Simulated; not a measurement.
```yaml
atoms:
  - { symbol: C, position_ang: [0.7258, -1.3444, 0.6141] }
  - { symbol: C, position_ang: [-0.5628, -1.0970, 0.9502] }
  - { symbol: F, position_ang: [-0.7870, 1.9515, 1.0103] }
  - { symbol: Na, position_ang: [-0.0372, 0.9412, -0.5512] }
  - { symbol: Zn, position_ang: [-1.2792, 0.4180, 2.0975] }
  - { symbol: H, position_ang: [1.5450, -0.6524, 0.8865] }
  - { symbol: H, position_ang: [1.0704, -2.2705, 0.1254] }
  - { symbol: H, position_ang: [-1.2433, -1.9202, 0.6622] }
  - { symbol: H, position_ang: [-2.0079, 0.6571, 3.4468] }
```

Geometry: r2SCAN-D4/def2-SVP.

Theory: isolated molecule in a Gaussian basis; Kohn-Sham density functional theory, functional PBE0.

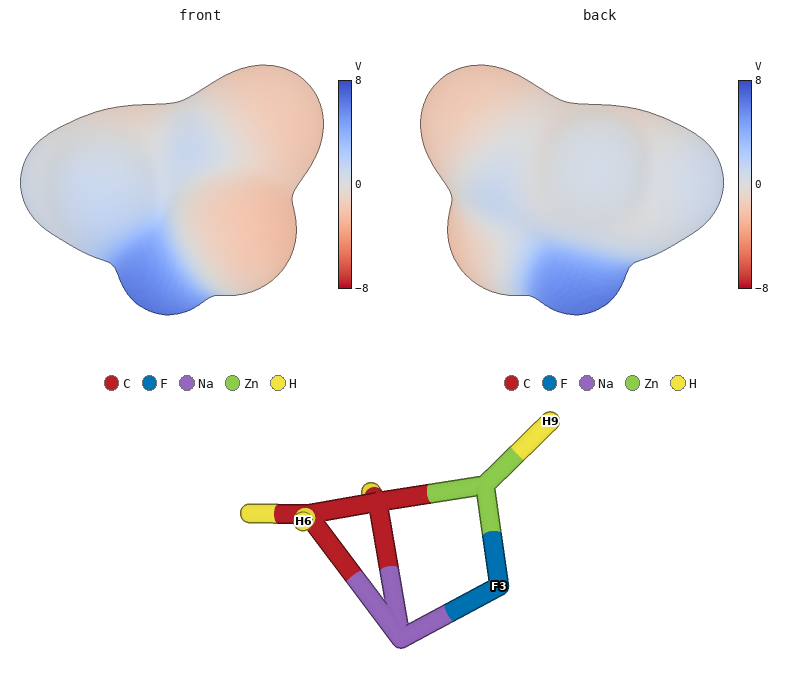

C$_{2}$H$_{4}$FNaZn. The molecular electrostatic potential painted on the density surface at 0.002 e/bohr³, seen from the front and from behind; red is negative and blue positive. The bare structure is drawn below in the same view.

Which sites attract a positive test charge, and which a negative one?

Answer. A positive charge is drawn to the negative regions and a negative charge to the positive ones. The most negative region (about −2.1 V) lies over F3, the most positive (about +6.1 V) over Na4.

How polar is the molecule by this calculation?

Answer. Its dipole moment is 7.66 D.

Timing: the run behind this (9 atoms in its input) took 14 s of wall time on 2 threads of Intel Xeon at 2.7 GHz. Command: `dft run input.yaml --threads 2 --pin off --max-ram 4350MiB --events-out events.jsonl --progress --plain --runs-dir runs`. The host was shared with other jobs. The program was a development build.
